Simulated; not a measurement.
# Electron bands of InTe

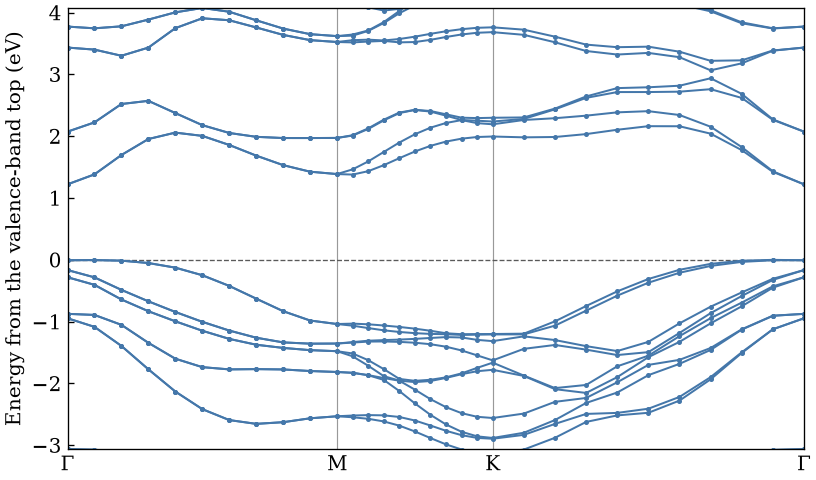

A single layer of InTe with a hexagonal cell, 5.6 Å from its lowest to its highest nuclei, with a = 4.388 Å in the plane. The bands below were calculated with the PBE functional and spin–orbit coupling (a plane-wave cutoff of 420 eV and 6 × 6 × 1 k-points). Dots are the computed points. Zero is the top of the valence band.

On the lines shown, the highest filled state is between Γ and K (about 10 % of the way from Γ), the lowest empty one at Γ. The gap is 1.22 eV, only 6 meV less than the smallest vertical one. Another maximum, between Γ and M (about 10 % of the way from Γ), lies only 3 meV lower. Gaps from PBE tend to fall short of measured ones, often by a third or more.

| point | highest filled (eV) | lowest empty (eV) | difference (eV) |
| --- | --- | --- | --- |
| Γ | −0.01 | 1.22 | 1.23 |
| M | −1.04 | 1.39 | 2.43 |
| K | −1.20 | 2.00 | 3.20 |

Cost of the run (SCF and bands, PBE, spin-orbit, InTe, 4 atoms, k-mesh 6×6×1, cutoff 420 eV): 15 s of wall time on 1 × NVIDIA H100 80GB HBM3 (shared by up to 6 runs) with 3 threads of AMD EPYC 7R13 (Zen 3), shared host.
